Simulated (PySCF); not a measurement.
**C2H3Al (charge +1): single-point calculation**

System: C2H3Al, charge +1, multiplicity 2.
Method: B3LYP/6-31G*, UKS (PySCF 2.14.0).

The geometry was optimised with PBE0-D4/def2-TZVP.

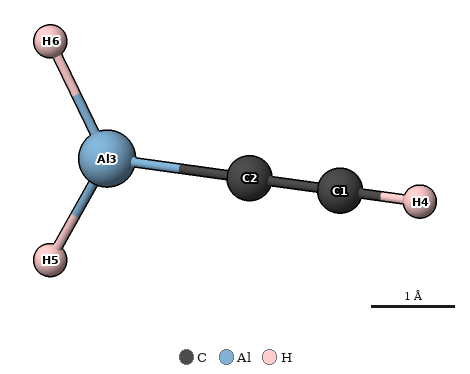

**Figure 1.** The structure as given in the input (ball-and-stick view, seen at a tilt; atoms are numbered from 1 in the order of the input). Sticks mark near contacts. Bond lengths as drawn: Al–C 1.91 Å, Al–H 1.58 Å, C–C 1.21 Å and C–H 1.07 Å.

Input file (calc.py):
```python
from pyscf import gto, dft

molecule = gto.M(
    atom=[
    ('C', (-0.792888, -1.648536, -0.315772)),
    ('C', (-0.269472, -0.573598, -0.123345)),
    ('Al', (0.553848, 1.117932, 0.180268)),
    ('H', (-1.254133, -2.595443, -0.484975)),
    ('H', (1.331821, 1.810170, -1.007840)),
    ('H', (0.433969, 1.776573, 1.611338)),
],
    charge=1,
    spin=1,
    basis='6-31g*',
    verbose=3,
    max_memory=1860,
)

ks = dft.UKS(molecule)
ks.xc = 'b3lyp'
ks.grids.level = 5
ks.conv_tol = 1e-10
ks.kernel()
if not ks.converged:
    ks = ks.newton().run(ks.mo_coeff, ks.mo_occ)

energy = ks.e_tot
print(f'total energy: {energy:.8f} hartree')
```

Run on 1 thread of Arm Neoverse V1, 24 GiB of memory available, shared host.

Run as:
```bash
OMP_NUM_THREADS=1 python calc.py
```

Output:
```
WARN: HOMO -0.321744389220229 >= LUMO -0.321744389220228

converged SCF energy = -320.002006282857  <S^2> = 0.75931107  2S+1 = 2.0092895
total energy: -320.00200628 hartree
```

Results in brief:

- outcome: converged
- total energy: −320.002006 hartree
- basis functions: 52
- ⟨S²⟩: 0.759
- wall time: 14 s
- peak memory: 0.3 GiB

Remarks:

Further notes kept with the run: dipole of an ion depends on the origin.
